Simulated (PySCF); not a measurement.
## Single-point calculation of AlBH3OF

AlBH3OF, SMILES B[O][AlH][F], computed with RKS PBE-D4/def2-TZVPP, density fitting (PySCF 2.14.0).

The geometry is a minimum found at another level. The geometry comes from this level: PBE0-D4/def2-TZVP.

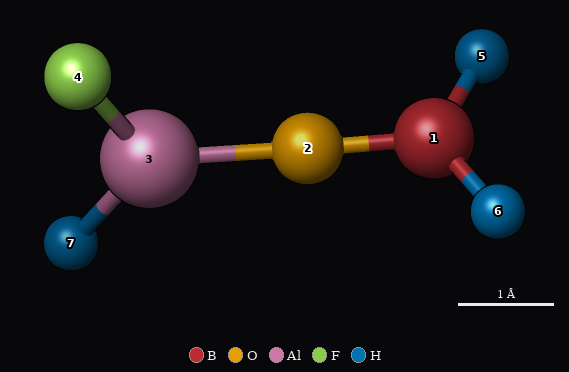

The structure (ball-and-stick view, seen at a tilt; atoms are numbered from 1 in the order of the input). Sticks mark near contacts. Bond lengths as drawn: Al–F 1.64 Å, Al–H 1.56 Å, Al–O 1.67 Å, B–H 1.20 Å and B–O 1.34 Å.

### Summary

```csv
quantity,value
outcome,converged
total energy,−12082.9497 eV
dispersion energy,−0.0979 eV
hardware,"2 threads of Arm Neoverse V1, 23 GiB of memory available, shared host"
wall time,16 s (CPU time 30 s)
peak memory,0.61 GiB
```

### The input
```python
import json, numpy as np
from pyscf import gto, scf, dft, mp, cc
EV, BOHR = 27.211386245988, 0.529177210903
mol = gto.M(atom="""
B -0.420152 1.282125 0.707058
O -0.027991 0.176886 0.067286
Al 0.449297 -1.238948 -0.683076
F 0.058121 -2.660194 0.039702
H -1.499914 1.753508 0.464006
H 0.315015 1.790761 1.512032
H 1.243074 -1.223458 -2.026349
""", basis="def2-tzvpp", charge=0, spin=0, max_memory=4335, verbose=0)
def mean_field(mol, dm=None):
    mf = dft.RKS(mol, xc="pbe").density_fit()
    mf.conv_tol = 1e-9; mf.grids.level = 4
    mf.kernel(dm0=dm)
    if not mf.converged: mf = mf.newton().run(mf.mo_coeff, mf.mo_occ)
    assert mf.converged
    return mf
def d4(mol):
    from pyscf.dispersion.dftd4 import DFTD4Dispersion
    real = gto.M(atom=[(mol.atom_pure_symbol(i), mol.atom_coord(i)) for i in range(7)], unit='B', charge=mol.charge, spin=None, basis='def2-svp', verbose=0)
    r = DFTD4Dispersion(real, xc="pbe", atm=True).get_dispersion(grad=True); return r["energy"], r["gradient"]
def energy_and_gradient(mol, dm=None):
    mf = mean_field(mol, dm); e, g = d4(mol)
    return mf, (mf.e_tot + e) * EV, (mf.nuc_grad_method().kernel()[:7] + g) * EV / BOHR
out = {}
mf = mean_field(mol); e = d4(mol)[0]
out.update(energy=(mf.e_tot + e) * EV, converged=True, dispersion=e * EV)
out['s2'] = mf.spin_square()[0]; out['nelec'] = mol.nelec
print(f"Total energy {out['energy']:.6f} eV, <S^2> {out['s2']:.4f}")
json.dump(out, open("out.json", "w"), default=float)
```

Launch command:
```bash
OMP_NUM_THREADS=2 python run.py
```

### What the program printed
```
Total energy -12082.949741 eV, <S^2> 0.0000
```
